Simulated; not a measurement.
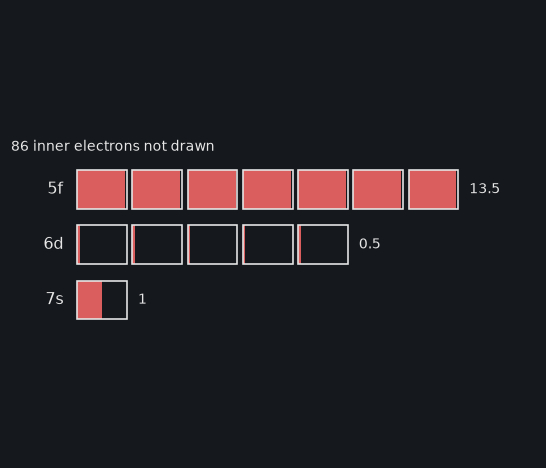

*The outer shells as the input fills them: a box for each of the 2l + 1 orbitals, shaded by the share of the shell that is filled, with the electron count at the right.*

**Run report: No⁺, atomic calculation**

The nobelium ion No⁺ in the configuration [Rn] 5f13.5 6d0.5 7s1 (open shells shared over both j by 2j + 1). Computed at this level: Dirac Kohn-Sham, PBE, spin-unpolarised, spherical densities, point nucleus (the in-house radial solver).

### Key numbers

- outcome: converged
- total energy: −36811.6757 hartree
- kinetic energy: 48536.5663 hartree
- electron–nucleus energy: −98248.3274 hartree
- Hartree energy: 13483.9659 hartree
- exchange–correlation energy: −583.880477 hartree
- radius at density 0.001 e/bohr³: 4.41 bohr
- SCF iterations: 16
- hardware: 1 CPU thread, shared host

### The input
```
Z 102
configuration [Rn] 5f13.5 6d0.5 7s1
relativity Dirac
functional pbe,pbe
spin unpolarised
j_filling average
nucleus point
c 137.035999084
```

Energies in input and log are in hartree, lengths in bohr.

### Output
```
1s1/2   1   2.0000       -5512.72905707
2s1/2   1   2.0000       -1072.56433163
2p1/2   1   2.0000       -1036.69129900
2p3/2   1   4.0000        -797.82619841
3s1/2   1   2.0000        -279.38861755
3p1/2   1   2.0000        -263.25834718
3p3/2   1   4.0000        -206.73490469
3d3/2   1   4.0000        -182.62717940
3d5/2   1   6.0000        -171.97165632
4s1/2   1   2.0000         -75.40816101
4p1/2   1   2.0000         -67.96088250
4p3/2   1   4.0000         -52.47975178
4d3/2   1   4.0000         -41.10487574
4d5/2   1   6.0000         -38.39739774
4f5/2   1   6.0000         -23.40849970
4f7/2   1   8.0000         -22.64751654
5s1/2   1   2.0000         -17.67995471
5p1/2   1   2.0000         -14.58596862
5p3/2   1   4.0000         -10.50949456
5d3/2   1   4.0000          -6.07869310
5d5/2   1   6.0000          -5.48176790
5f5/2   1   5.7857          -0.60399590
5f7/2   1   7.7143          -0.51618834
6s1/2   1   2.0000          -2.67721995
6p1/2   1   2.0000          -1.75151343
6p3/2   1   4.0000          -1.12915709
6d3/2   1   0.2000          -0.26483559
6d5/2   1   0.3000          -0.23865903
7s1/2   1   1.0000          -0.38027347
Etot -36811.67574259349
Ekin 48536.566331392736
Encl -98248.32744764179
Eh 13483.96585062339
Exc -583.88047696783
err 6.828582271805666e-09
it 16
```

### Orbitals

```csv
orbital,occupation,energy (eV),⟨r⟩ (bohr),outer maximum (bohr)
1s,2,−150009.0,0.01157,0.00659
2s,2,−29186.0,0.04770,0.0410
2p1/2,2,−28209.8,0.03802,0.0283
2p3/2,4,−21710.0,0.04974,0.0386
3s,2,−7602.6,0.1251,0.117
3p1/2,2,−7163.6,0.1168,0.107
3p3/2,4,−5625.5,0.1377,0.128
3d3/2,4,−4969.5,0.1180,0.0973
3d5/2,6,−4679.6,0.1240,0.102
4s,2,−2052.0,0.2695,0.259
4p1/2,2,−1849.3,0.2665,0.254
4p3/2,4,−1428.0,0.3060,0.292
4d3/2,4,−1118.5,0.2991,0.278
4d5/2,6,−1044.8,0.3103,0.289
4f5/2,6,−636.978,0.2921,0.240
4f7/2,8,−616.270,0.2974,0.244
5s,2,−481.096,0.5454,0.524
5p1/2,2,−396.904,0.5610,0.534
5p3/2,4,−285.978,0.6437,0.609
5d3/2,4,−165.410,0.7003,0.642
5d5/2,6,−149.167,0.7282,0.665
6s,2,−72.851,1.202,1.10
6p1/2,2,−47.661,1.338,1.18
6p3/2,4,−30.726,1.628,1.41
5f5/2,5.786,−16.436,1.018,0.776
5f7/2,7.714,−14.046,1.058,0.793
7s,1,−10.348,3.337,2.88
6d3/2,0.2,−7.207,2.764,2.03
6d5/2,0.3,−6.494,2.989,2.20
```

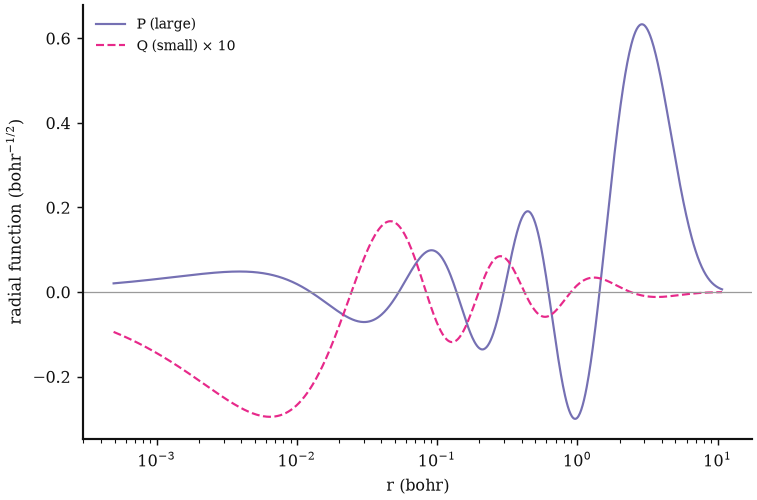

*The large and small radial components of one occupied spinor.*

It is 7s1/2. The spinor has κ = −1: the large component has l = 0 and 6 radial nodes (r = 0.0125, 0.0532, 0.137, 0.299, 0.622 and 1.44 bohr), the small one has l = 1. The small component carries 0.0052 % of the norm; ⟨r⟩ = 3.34 bohr and the eigenvalue is −10.3 eV. The nodes of P give n − l − 1 and its extent picks the shell; Q has as many nodes as P for κ < 0 and one more for κ > 0.

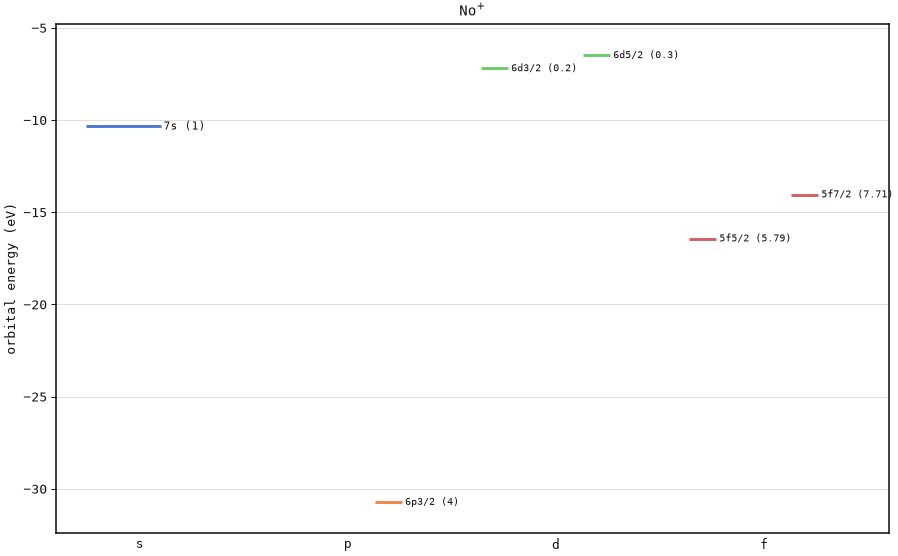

*The outer levels are drawn by angular momentum (occupations in brackets, the lower j at the left of each column).*

The highest occupied level is 6d5/2 at −6.49 eV. The highest 5 occupied levels, from the top down, are 6d5/2 (−6.49 eV), 6d3/2 (−7.21 eV), 7s (−10.3 eV), 5f7/2 (−14.0 eV), 5f5/2 (−16.4 eV). Spin-orbit splittings: 6d 0.712 eV, 5f 2.39 eV.

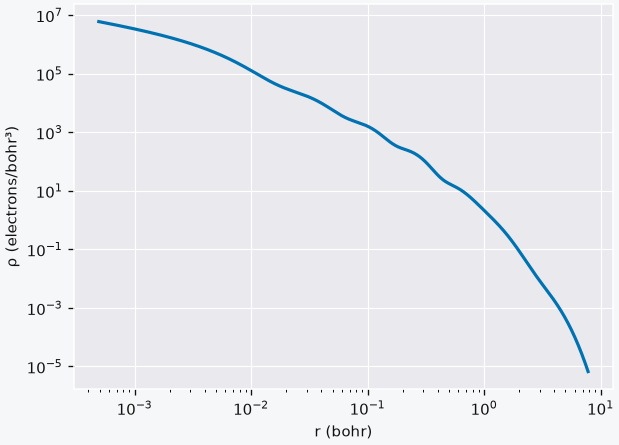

*The electron density ρ(r) on a logarithmic scale.*

The density falls from 6.0×10⁶ electrons/bohr³ at the inner end (r = 0.00049 bohr) to 0.001 at r = 4.41 bohr, a common measure of the size of an atom or ion. The steps in the slope mark the shells; the radial density has its minima at 0.015, 0.063, 0.18 and 0.52 bohr.

The run behind this took 0.34 s (wall time) on one thread (processor not recorded).
